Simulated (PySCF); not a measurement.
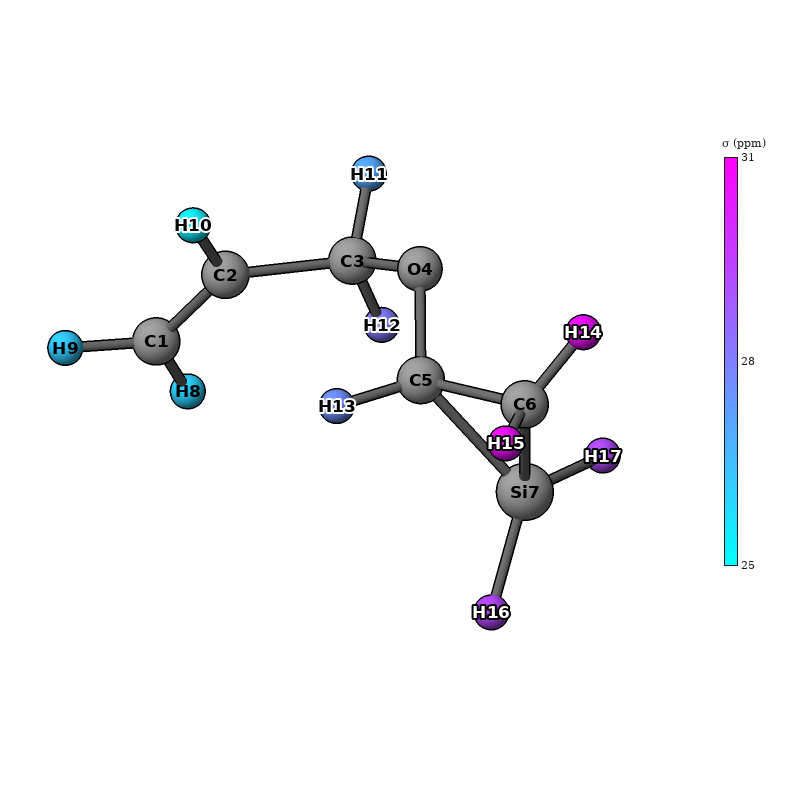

Atoms are coloured by their isotropic NMR shieldings (H only, the others grey). The geometry was computed by an optimisation with GFN2-xTB. No frequency run is at hand to confirm it as a minimum. Method: GIAO PBE0/pcSseg-1 NMR shielding, non-relativistic, gas phase (PySCF 2.14.0).

**Which H atom is the most shielded (lowest chemical shift)?**

H15 (30.67 ppm).

**Which H atom is the least shielded (highest chemical shift)?**

H10 (25.34 ppm).

**How wide is the range of H shifts?**

5.33 ppm.

Give the isotropic NMR shieldings of the H atoms atom by atom.

| atom | σ (ppm) |
| --- | --- |
| H8 | 26.07 |
| H9 | 26.23 |
| H10 | 25.34 |
| H11 | 27.00 |
| H12 | 28.05 |
| H13 | 27.63 |
| H14 | 30.65 |
| H15 | 30.67 |
| H16 | 29.30 |
| H17 | 29.19 |

The geometry is semi-empirical. Around Si such bond lengths and angles can be off by a tenth of an ångström or more and by several degrees, and values that hang on the shape move with them.

The PBE0/pcSseg-1 NMR shielding run behind this (17 atoms in its input) took 54 s of wall time on one thread of Arm Neoverse N1, with a peak memory of 0.87 GiB. The host was shared, so the time is rough.
